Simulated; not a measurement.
# The 1T-PbSeTe monolayer under a gate

How does the 1T-PbSeTe monolayer take up charge from its gate?

Method: plane-wave DFT, PBE-D3(BJ), built-in PAW.

## (1) The starting structure

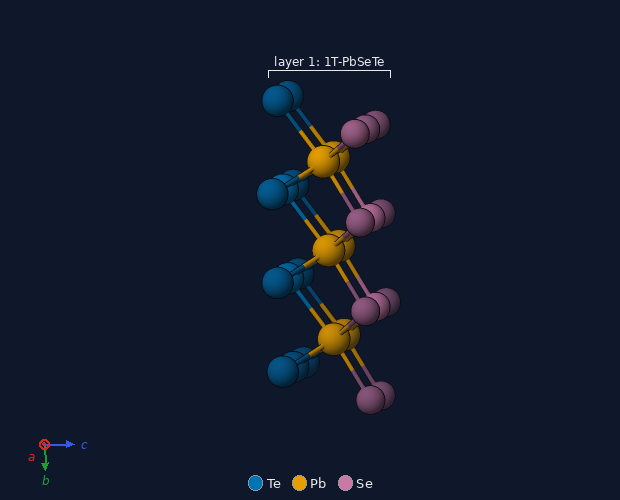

The cell as given, from the side, with the c axis across the page (tellurium blue, lead orange, selenium pink). 1×2×1 cells are drawn. Some periodic images of atoms are drawn too.

The cell holds 3 atoms: 1 Te, 1 Pb and 1 Se. Its edges and angles: a = 3.750 Å, b = 3.750 Å, c = 36.953 Å, α = 90.0°, β = 90.0°, γ = 120.0°. Vacuum lies along c.

As a file:

```cif
data_structure
_symmetry_space_group_name_H-M 'P 1'
_symmetry_Int_Tables_number 1
_cell_length_a 3.7499
_cell_length_b 3.7499
_cell_length_c 36.9533
_cell_angle_alpha 90.000
_cell_angle_beta 90.000
_cell_angle_gamma 120.000
_cell_volume 450.02
loop_
_atom_site_label
_atom_site_type_symbol
_atom_site_fract_x
_atom_site_fract_y
_atom_site_fract_z
_atom_site_occupancy
Te1 Te 0.66667 0.33333 0.46004 1
Pb2 Pb 0.00000 0.00000 0.50433 1
Se3 Se 0.33333 0.66667 0.53996 1
```

## (2) Relaxation

The starting cell is a guess, so the in-plane lattice and the atoms are relaxed first, with the slab cut off from its images along the normal.

input.yaml

```yaml
crystal:
  lattice:
    - [3.749942, 0.0, 0.0]
    - [-1.874971, 3.2475450347, 0.0]
    - [0.0, 0.0, 36.9533331014]
  atoms:
    - { symbol: Te, position: [0.6666666667, 0.3333333333, 0.4600396926] }
    - { symbol: Pb, position: [0.0, 0.0, 0.5043278309] }
    - { symbol: Se, position: [0.3333333333, 0.6666666667, 0.5399603074] }
  periodic: [true, true, false]
kpoints:
  mp_grid: { grid: [12, 12, 1] }
hamiltonian:
  xc: pbe
  dispersion: d3bj
scf:
  occupations: { method: fermi_dirac, width: 0.05 }
  convergence: { dr2_threshold: 1.0e-09 }
relax:
  f_tol: 0.004
  max_steps: 90
  cell: {}
output:
  write_potential: true
  write_density: true
  volumetric_format: npy
```

Command:

```sh
> dft run input.yaml --threads 4 --pin off --max-ram 6144MiB --backend cpu --events-out ev --progress --plain --runs-dir out
```

Numbers of over 12 decimals in the logs are rounded to 6 here.

What it wrote:

```text
Warning: relax.cell: scf.convergence.dr2_threshold = 1e-9 eV is looser than the 1.78796160008e-10 eV advised for a relaxation that steers and ends on the stress (1e-10 eV for each atom of the cell: 3, times the square of relax.cell.stress_2d_tol = 0.05 N/m over 13.0 Å (the atoms' height at the walk's start and 5 Å past either face), 3.860e-2 GPa, over a crystal's default 0.05). What an SCF threshold leaves in a stress goes as its square root, and in the free energy as the threshold itself, and one threshold admits the most on a small cell: [figures from the program's tests cut] Set scf.convergence.dr2_threshold to 1.78796160008e-10 eV or tighter. [rest of the remark cut]
Engine: dft, x86_64-unknown-linux-gnu
Pseudopotentials: kind: paw
Pseudopotential: Te, paw, valence charge 16, recommended cutoff 420 eV (normal), Te.paw
Pseudopotential: Pb, paw, valence charge 14, recommended cutoff 420 eV (normal), Pb.paw
Pseudopotential: Se, paw, valence charge 16, recommended cutoff 420 eV (normal), Se.paw
Functional definition: PBE
  parameter kappa = 0.804
  parameter beta = 0.066725
  exchange = pbe_x(kappa = kappa, mu = beta*pi^2/3)
  correlation = pbe_c(beta = beta)
Crystal: 3 atoms, lattice volume = 450.022 Å³
Basis set: ecut = 420 eV, 8835 PW (Γ), exchange–correlation on 54×54×500 points (8 copies of the dense FFT grid, shifted against one another)
Bands: 28, of which v1, the nominal top of the filled ones, is band 23 counted from 1 (22 counted from 0)
Symmetry: 6 space group operations
Space group: P3m1 (ITA 156), of the structure as read, at distance tolerance 7.7e-5 Å
k-points: 19 of 144 (time reversal used)
Non-local potential: Te, projectors of the file, l = 0: 2, l = 1: 2, l = 2: 2, l = 3: 2
Non-local potential: Pb, projectors of the file, l = 0: 2, l = 1: 2, l = 2: 2, l = 3: 2
Non-local potential: Se, projectors of the file, l = 0: 2, l = 1: 2, l = 2: 3, l = 3: 1
PAW form: soft (Blöchl's): semilocal exchange-correlation on the pseudo side does not see the compensation charge
PAW one-centre angular grid: Te, 590 points (default); XC on 64 Gauss nodes
PAW one-centre angular grid: Pb, 590 points (default); XC on 64 Gauss nodes
PAW one-centre angular grid: Se, 590 points (default); XC on 64 Gauss nodes
Initial density: superposition of atomic densities (neutral atoms: chi_scale 0, normalization atom), corrected by the library's trained network
Initial wavefunctions: pseudopotential atomic-orbital guess
Functional: x = pbe(κ = 0.804, μ = 0.219515), c = pbe(β = 0.066725)
SCF iter   1: F=—  HF=-24353.794039 eV  |F-HF|=—  |Δ(HF+E_count)|=         —  Δρ=1.05e-3  dr2=8.45e-3  ethr=1.77e-3  ⟨swp⟩=19.8  Hψ=4983  notcnv=0
preconditioner: auto → LDOS  [metal: Δε(μ)=0.111 eV  Ē_g=14.624 eV  σ=0.050 eV  W_gap=0.44  n_scr=20 (ndim 8)  ℏωp=8.9 eV  f_vac=0.809  D(μ)=1.01/eV (n_scr^D=6)  β→1.0]
SCF iter   2: F=—  HF=-24353.799272 eV  |F-HF|=—  |Δ(HF+E_count)|=   5.23e-3  Δρ=5.48e-4  dr2=3.77e-3  ethr=1.84e-5  ⟨swp⟩=4.6  Hψ=1765  notcnv=0  defer=4
SCF iter   3: F=—  HF=-24353.798565 eV  |F-HF|=—  |Δ(HF+E_count)|=   7.06e-4  Δρ=2.43e-4  dr2=7.18e-4  ethr=8.20e-6  ⟨swp⟩=2.9  Hψ=1039  notcnv=0  defer=4
SCF iter   4: F=—  HF=-24353.798444 eV  |F-HF|=—  |Δ(HF+E_count)|=   1.21e-4  Δρ=4.75e-5  dr2=1.92e-5  ethr=1.56e-6  ⟨swp⟩=2.8  Hψ=1012  notcnv=0  defer=4
SCF iter   5: F=—  HF=-24353.798417 eV  |F-HF|=—  |Δ(HF+E_count)|=   2.68e-5  Δρ=1.37e-5  dr2=1.33e-6  ethr=4.18e-8  ⟨swp⟩=3.3  Hψ=1161  notcnv=0  defer=4
SCF iter   6: F=—  HF=-24353.798399 eV  |F-HF|=—  |Δ(HF+E_count)|=   1.78e-5  Δρ=3.79e-6  dr2=4.51e-8  ethr=2.90e-9  ⟨swp⟩=3.2  Hψ=1200  notcnv=0  defer=4
SCF iter   7: F=—  HF=-24353.798399 eV  |F-HF|=—  |Δ(HF+E_count)|=   1.87e-7  Δρ=1.33e-6  dr2=2.37e-8  ethr=9.80e-11  ⟨swp⟩=4.7  Hψ=1504  notcnv=0  defer=4
SCF iter   8: F=—  HF=-24353.798399 eV  |F-HF|=—  |Δ(HF+E_count)|=   1.90e-9  Δρ=4.71e-7  dr2=1.80e-9  ethr=5.14e-11  ⟨swp⟩=2.2  Hψ=766  notcnv=0  defer=4
SCF iter   9: F=-24353.798399 eV  HF=-24353.798399 eV  |F-HF|=2.18e-9  |Δ(HF+E_count)|=   5.17e-9  Δρ=1.18e-7  dr2=1.59e-10  ethr=2.17e-12  ⟨swp⟩=12.2  Hψ=4043  notcnv=0
SCF 1 converged in 9 iterations: F = -24353.798399 eV  dr2 = 1.59e-10
  greatest PAW one-centre occupation: 1.000 electrons in one spin orbital (limit 2), on the Se atom at site 2 (counted from 0), in its partial waves of l = 2
relax step   1: F+E_penalty+E_count = -24353.79839944 eV  Δ(F+E_penalty+E_count) = +0.000e0 eV  max|allowed force component| = 5.171e0 eV/Å  Δτ_max = 0.0000 Å  P = +18.102 N/m  Ω = 450.022 Å³  fix = [c, alpha, beta]  reactions: c +0.000 N/m  (9 SCF iters, accepted)
Crystal: 3 atoms, lattice volume = 457.762 Å³
Basis set: ecut = 420 eV, 8979 PW (Γ), exchange–correlation on 54×54×500 points (8 copies of the dense FFT grid, shifted against one another)
Initial density: handed on by an earlier stage of this run
Initial wavefunctions: those handed on with the density
iter 1 solved again at ethr=1.85e-4 eV; its pass at ethr=3.10e-3 eV (dr2=8.50e-2 eV) is discarded
SCF iter   1: F=—  HF=-24355.368119 eV  |F-HF|=—  |Δ(HF+E_count)|=         —  Δρ=3.57e-3  dr2=8.48e-2  ethr=1.85e-4  ⟨swp⟩=2.9  Hψ=4059  notcnv=0
preconditioner: auto → LDOS  [metal: Δε(μ)=0.084 eV  Ē_g=14.063 eV  σ=0.050 eV  W_gap=0.40  n_scr=20 (ndim 8)  ℏωp=8.8 eV  f_vac=0.798  D(μ)=1.77/eV (n_scr^D=8)  β→1.0]
SCF iter   2: F=—  HF=-24355.356717 eV  |F-HF|=—  |Δ(HF+E_count)|=   1.14e-2  Δρ=1.28e-3  dr2=6.76e-3  ethr=1.84e-4  ⟨swp⟩=5.0  Hψ=1459  notcnv=0
SCF iter   3: F=—  HF=-24355.355734 eV  |F-HF|=—  |Δ(HF+E_count)|=   9.83e-4  Δρ=5.32e-4  dr2=2.50e-3  ethr=1.47e-5  ⟨swp⟩=2.8  Hψ=1212  notcnv=0
SCF iter   4: F=—  HF=-24355.355090 eV  |F-HF|=—  |Δ(HF+E_count)|=   6.45e-4  Δρ=1.69e-4  dr2=3.71e-4  ethr=5.43e-6  ⟨swp⟩=2.8  Hψ=1168  notcnv=0
SCF iter   5: F=—  HF=-24355.355014 eV  |F-HF|=—  |Δ(HF+E_count)|=   7.59e-5  Δρ=6.21e-5  dr2=3.64e-5  ethr=8.06e-7  ⟨swp⟩=3.0  Hψ=1121  notcnv=0
SCF iter   6: F=—  HF=-24355.355003 eV  |F-HF|=—  |Δ(HF+E_count)|=   1.04e-5  Δρ=1.52e-5  dr2=3.55e-6  ethr=7.90e-8  ⟨swp⟩=3.4  Hψ=1180  notcnv=0
SCF iter   7: F=—  HF=-24355.354985 eV  |F-HF|=—  |Δ(HF+E_count)|=   1.82e-5  Δρ=2.87e-6  dr2=3.97e-8  ethr=7.72e-9  ⟨swp⟩=3.4  Hψ=986  notcnv=0
SCF iter   8: F=—  HF=-24355.354985 eV  |F-HF|=—  |Δ(HF+E_count)|=   1.50e-7  Δρ=7.80e-7  dr2=2.58e-9  ethr=8.62e-11  ⟨swp⟩=3.4  Hψ=1273  notcnv=0
SCF iter   9: F=-24355.354985 eV  HF=-24355.354985 eV  |F-HF|=4.95e-9  |Δ(HF+E_count)|=   2.53e-8  Δρ=2.18e-7  dr2=2.06e-10  ethr=2.17e-12  ⟨swp⟩=12.2  Hψ=4077  notcnv=0
SCF 2 converged in 9 iterations: F = -24355.354985 eV  dr2 = 2.06e-10
[...]
[... from here on, the SCF cycles and remarks between the steps are left out ...]
relax step   4: F+E_penalty+E_count = -24356.06832891 eV  Δ(F+E_penalty+E_count) = -1.191e-1 eV  max|allowed force component| = 3.031e-1 eV/Å  Δτ_max = 0.0562 Å  P = +0.947 N/m  Ω = 498.726 Å³  energy of the carried Pulay correction = -1.262e-3 eV  fix = [c, alpha, beta]  reactions: c +0.000 N/m  (8 SCF iters, accepted)
relax step   5: F+E_penalty+E_count = -24356.08866969 eV  Δ(F+E_penalty+E_count) = -2.034e-2 eV  max|allowed force component| = 1.288e-1 eV/Å  Δτ_max = 0.0745 Å  P = -0.251 N/m  Ω = 503.854 Å³  energy of the carried Pulay correction = -1.388e-3 eV  fix = [c, alpha, beta]  reactions: c -0.000 N/m  (10 SCF iters, accepted)
relax step   6: F+E_penalty+E_count = -24356.09321290 eV  Δ(F+E_penalty+E_count) = -4.543e-3 eV  max|allowed force component| = 1.274e-1 eV/Å  Δτ_max = 0.0433 Å  P = -0.336 N/m  Ω = 500.471 Å³  energy of the carried Pulay correction = -1.305e-3 eV  fix = [c, alpha, beta]  reactions: c -0.000 N/m  (10 SCF iters, accepted)
relax step   7: F+E_penalty+E_count = -24356.09930268 eV  Δ(F+E_penalty+E_count) = -6.090e-3 eV  max|allowed force component| = 2.184e-1 eV/Å  Δτ_max = 0.0755 Å  P = -0.289 N/m  Ω = 490.921 Å³  energy of the carried Pulay correction = -1.069e-3 eV  fix = [c, alpha, beta]  reactions: c -0.000 N/m  (9 SCF iters, accepted)
relax step   8: F+E_penalty+E_count = -24356.10423667 eV  Δ(F+E_penalty+E_count) = -4.934e-3 eV  max|allowed force component| = 7.210e-2 eV/Å  Δτ_max = 0.0217 Å  P = -0.137 N/m  Ω = 485.093 Å³  energy of the carried Pulay correction = -9.221e-4 eV  fix = [c, alpha, beta]  reactions: c -0.000 N/m  (8 SCF iters, accepted)
relax step   9: F+E_penalty+E_count = -24356.10480781 eV  Δ(F+E_penalty+E_count) = -5.711e-4 eV  max|allowed force component| = 2.383e-2 eV/Å  Δτ_max = 0.0156 Å  P = +0.046 N/m  Ω = 483.190 Å³  energy of the carried Pulay correction = -8.738e-4 eV  fix = [c, alpha, beta]  reactions: c +0.000 N/m  (8 SCF iters, accepted)
relax step  10: F+E_penalty+E_count = -24356.10497854 eV  Δ(F+E_penalty+E_count) = -1.707e-4 eV  max|allowed force component| = 1.201e-3 eV/Å  Δτ_max = 0.0100 Å  P = -0.005 N/m  Ω = 483.000 Å³  energy of the carried Pulay correction = -8.690e-4 eV  fix = [c, alpha, beta]  reactions: c -0.000 N/m  (7 SCF iters, accepted)
Initial wavefunctions: pseudopotential atomic-orbital guess (no wavefunctions were taken with the density)
iter 1 solved again at ethr=2.38e-6 eV; its pass at ethr=3.10e-3 eV (dr2=1.09e-3 eV) is discarded
SCF iter   1: F=—  HF=-24356.093811 eV  |F-HF|=—  |Δ(HF+E_count)|=         —  Δρ=2.45e-4  dr2=8.81e-6  ethr=2.38e-6  ⟨swp⟩=4.4  Hψ=5329  notcnv=0
eigensolver tolerance schedule: the retry pair's looser diagonalisation over-reported the residual by 123.04 of it (diagonalisation noise at 0.10 of the residual, at the tolerance the schedule requests for it); recorded, not acted on — ethr = c·dr2/N_el stays at c = 1.0e-1
preconditioner: auto → LDOS  [metal: Δε(μ)=0.057 eV  Ē_g=13.042 eV  σ=0.050 eV  W_gap=0.28  n_scr=20 (ndim 8)  ℏωp=8.6 eV  f_vac=0.782  D(μ)=3.16/eV (n_scr^D=12)  β→1.0]
SCF iter   2: F=—  HF=-24356.105701 eV  |F-HF|=—  |Δ(HF+E_count)|=   1.19e-2  Δρ=8.96e-6  dr2=1.67e-6  ethr=1.92e-8  ⟨swp⟩=4.2  Hψ=1432  notcnv=0
SCF iter   3: F=—  HF=-24356.105663 eV  |F-HF|=—  |Δ(HF+E_count)|=   3.76e-5  Δρ=5.14e-6  dr2=1.87e-7  ethr=3.64e-9  ⟨swp⟩=2.9  Hψ=1037  notcnv=0
SCF iter   4: F=—  HF=-24356.105681 eV  |F-HF|=—  |Δ(HF+E_count)|=   1.71e-5  Δρ=2.35e-6  dr2=9.20e-8  ethr=4.07e-10  ⟨swp⟩=3.0  Hψ=1153  notcnv=0
SCF iter   5: F=—  HF=-24356.105680 eV  |F-HF|=—  |Δ(HF+E_count)|=   6.70e-7  Δρ=7.03e-7  dr2=8.98e-9  ethr=2.00e-10  ⟨swp⟩=2.1  Hψ=1036  notcnv=0
SCF iter   6: F=—  HF=-24356.105681 eV  |F-HF|=—  |Δ(HF+E_count)|=   6.81e-7  Δρ=4.65e-7  dr2=4.08e-9  ethr=1.95e-11  ⟨swp⟩=3.3  Hψ=1087  notcnv=0
SCF iter   7: F=-24356.105681 eV  HF=-24356.105681 eV  |F-HF|=3.71e-8  |Δ(HF+E_count)|=   1.01e-7  Δρ=1.25e-7  dr2=3.32e-10  ethr=2.17e-12  ⟨swp⟩=14.6  Hψ=4188  notcnv=0
SCF 11 converged in 7 iterations: F = -24356.105681 eV  dr2 = 3.32e-10
relax step  11: F+E_penalty+E_count = -24356.10568067 eV  Δ(F+E_penalty+E_count) = -7.021e-4 eV  max|allowed force component| = 1.123e-3 eV/Å  Δτ_max = 0.0000 Å  P = -0.011 N/m  Ω = 483.000 Å³  fix = [c, alpha, beta]  reactions: c -0.000 N/m  stress off target by 1.06e-2 N/m on what of the cell is left free  SCF on the basis re-selected at this cell (its energy is not comparable with the rows above)  (7 SCF iters)
basis re-selected at this cell: Δ(F+E_penalty+E_count) = -7.021e-4 eV, ΔP = -0.005 N/m vs the last step (what re-selecting the basis moved, of the pressure what is left beyond the Pulay correction that the steps carried, after the strain that the cell walked since its last selection, with what the two solves' SCF thresholds leave and, on support functions, any second-order correction that the steps lacked; it is no m [...]
WARN: The input density's exchange-correlation potential varies sharply where the density is thin. Do not read a vacuum level from v_tot or v_xc, or from such a field of the output density. On a cell that repeats whose density bears no net charge and no dipole along the vacuum's axis use v_es (v_loc + v_h of the components); under efield.dipole_correction with no amplitude use v_es + v_field, which holds any external [...]
SCF converged after 7 iterations
Free energy (F): -24356.105681 eV
Harris-Foulkes:  -24356.105681 eV  (|F-HF|=3.71e-8)
Internal energy: -24356.079768 eV  (E = F + TS)
E sigma→0 (E₀):  -24356.092724 eV
Entropy (-TS):   -0.025913 eV (-8.638 meV/atom)
Fermi energy:    -5.393794 eV
--- Per-component energies (eV) ---
  E_band       = -1327.750319
  E_kinetic    = 586.605801
  E_local      = -110766.297195  (includes V_loc(G=0)·N_el)
  E_nonlocal   = -555.216555
  E_hartree    = 55118.932721
  E_xc         = -447.261105
  E_vxc        = -332.112919  (∫ρ·V_xc dr)
  E_paw        = -16980.979503  (= ΣΔE_a)
  E_vpaw       = -498.592890  (= ΣTr[D̂ρ^β])
  E_aug_tail   = -0.000736  (compensation charges beyond the density's cutoff)
  E_ewald      = 48688.961032
  E_disp       = -0.824228  (pairwise vdW)
  E_smearing   = -0.025913  (= −TS)
  E_closure    = 0.000000  (closes the sum)
  Σ components = -24356.105681   (vs F -24356.105681, Δ=0.00e0)
--- Forces (eV/Å), atoms counted from 1 ---
  atom   1  Te     0.00000000     0.00000000     0.00112366
  atom   2  Pb     0.00000000     0.00000000    -0.00108351
  atom   3  Se     0.00000000    -0.00000000    -0.00003940
  max |Σ_I F_I| component: 7.43e-7 eV/Å
--- 2D stress c σ (N/m, compression-positive) ---
       -0.010609       0.000000      -0.000000
        0.000000      -0.010609       0.000000
       -0.000000       0.000000      -0.000000
  P = ½ c Tr σ = -0.0106 N/m
--- Band table (eV; the first three rows and the last of 19) ---
  k-point 0: bands = [... 19 lower, -5.8275, -5.8275, -5.1092, -4.4479, -4.4479, -2.0278, -0.7952, -0.7952, ... 1 higher]
  k-point 1: bands = [... 19 lower, -6.3875, -5.9271, -5.1527, -4.6197, -4.5424, -1.7070, -1.2269, -0.7158, ... 1 higher]
  k-point 2: bands = [... 19 lower, -7.1342, -6.1820, -6.0700, -4.7706, -4.5871, -1.9969, -0.9435, -0.5853, ... 1 higher]
  k-point 18: bands = [... 19 lower, -8.5360, -8.4891, -7.0232, -6.4412, -5.7572, -2.0666, -1.9633, -0.4600, ... 1 higher]
  the weakly bound empty levels are not read free of the cell's end (no_gap_told)
--- Relaxed structure (10 steps of the walk, 10 accepted, 1 SCFs on fresh bases) ---
  F+E_penalty+E_count = -24356.10568067 eV   max|allowed force component| = 1.123e-3 eV/Å   (the final SCF, on the basis selected at the relaxed cell)
  cell:  # Å, volume = 482.9997 Å³
    - [3.884913, 9.989880936428399e-18, 0]
    - [-1.942457, 3.364434, 0]
    - [0, 0, 36.9533331014]
  atoms:
    - { symbol: Te, position: [0.666667, 0.333333, 0.444322] }
    - { symbol: Pb, position: [0, 0, 0.507285] }
    - { symbol: Se, position: [0.333333, 0.666667, 0.552721] }
```

The job ended after 64 s (4 threads of Intel Xeon Platinum 8375C at 2.90GHz (Ice Lake), shared host; peak memory 0.97 GiB; 4.1 min of CPU time).

Step by step:

| step | energy less that of the first step (eV) | largest force component (eV/Å) | volume (Å³) |
| --- | --- | --- | --- |
| 1 | 0.0000 | 5.1709 | 450.02 |
| 2 | -1.5566 | 2.3844 | 457.76 |
| 3 | -2.1509 | 0.8367 | 479.89 |
| 4 | -2.2699 | 0.3031 | 498.73 |
| 5 | -2.2903 | 0.1288 | 503.85 |
| 6 | -2.2948 | 0.1274 | 500.47 |
| 7 | -2.3009 | 0.2184 | 490.92 |
| 8 | -2.3058 | 0.0721 | 485.09 |
| 9 | -2.3064 | 0.0238 | 483.19 |
| 10 | -2.3066 | 0.0012 | 483.00 |
| 11* | -2.3073 | 0.0011 | 483.00 |

Relaxation steps marked * repeat the geometry before them on a plane-wave basis chosen anew for their cell, so energy and pressure can jump there.

The run keeps the 6 symmetry operations that it works with, so distortions that break them were not tested.

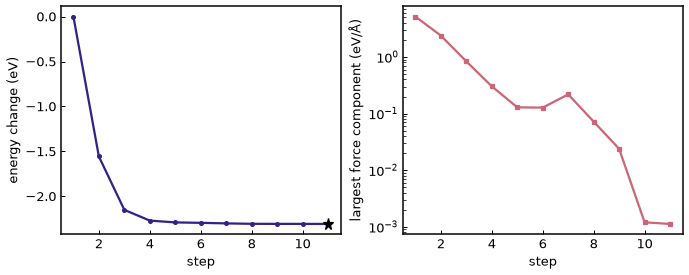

Energy and largest force along the relaxation. Stars mark steps on a basis chosen anew.

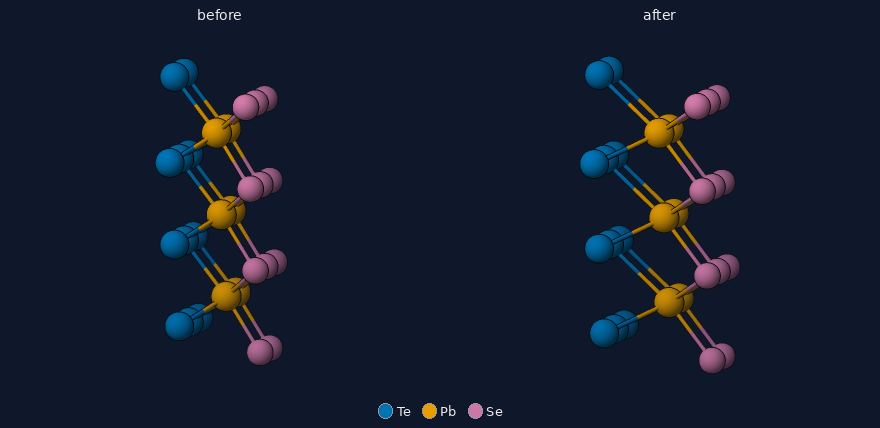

Before and after, at one scale.

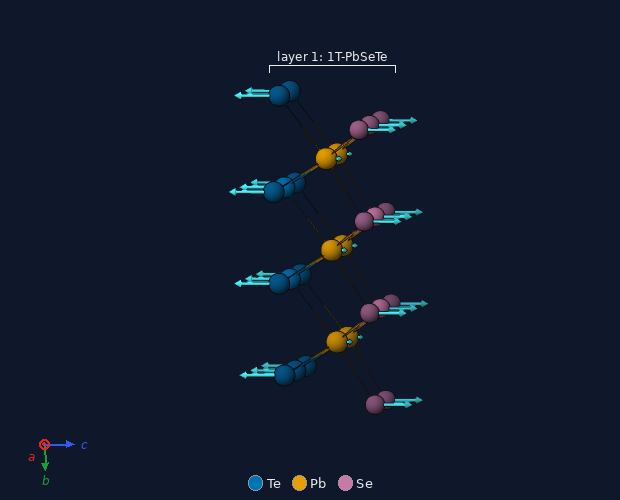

Displacements in the relaxation, exaggerated, measured against the changing cell; the longest in the cell stands for 0.58 Å. 1×2×1 cells are drawn. Some periodic images of atoms are drawn too.

| cell as run | before | after | change |
| --- | --- | --- | --- |
| a (Å) | 3.750 | 3.885 | +3.6 % |
| b (Å) | 3.750 | 3.885 | +3.6 % |

The atoms that moved most (Å, along periodic axes as changes of fractional coordinates times the final cell, across vacuum about the mean position):

| atom | dx | dy | dz | length |
| --- | --- | --- | --- | --- |
| Te1 | 0.000 | 0.000 | -0.581 | 0.581 |
| Se3 | 0.000 | 0.000 | 0.472 | 0.472 |
| Pb2 | 0.000 | 0.000 | 0.109 | 0.109 |

The relaxed structure:

```cif
data_structure
_symmetry_space_group_name_H-M 'P 1'
_symmetry_Int_Tables_number 1
_cell_length_a 3.8849
_cell_length_b 3.8849
_cell_length_c 36.9533
_cell_angle_alpha 90.000
_cell_angle_beta 90.000
_cell_angle_gamma 120.000
_cell_volume 483.00
loop_
_atom_site_label
_atom_site_type_symbol
_atom_site_fract_x
_atom_site_fract_y
_atom_site_fract_z
_atom_site_occupancy
Te1 Te 0.66667 0.33333 0.44432 1
Pb2 Pb 0.00000 0.00000 0.50729 1
Se3 Se 0.33333 0.66667 0.55272 1
```

This step gave:

```yaml
energy_at_zero_smearing: -24356.0927 eV
```

The lattice constant a goes from 3.750 to 3.885 Å.

(Part 1 of 3 ends here.)

[Logs are printed without paths, hosts, clocks, repeated set-up lines and the standing remarks that a program may print on its own settings, such as how far it seeks lower states.]

[Hosts, paths, dates, database ids (printed as entryN), source tags and the programs' standing remarks are cut or masked in the printed files.]

[Maps of the electrostatic potential energy from the program leave out the sawtooth potential of an applied field or a dipole correction, so their vacuum need not be flat; planar profiles and work functions include it.]
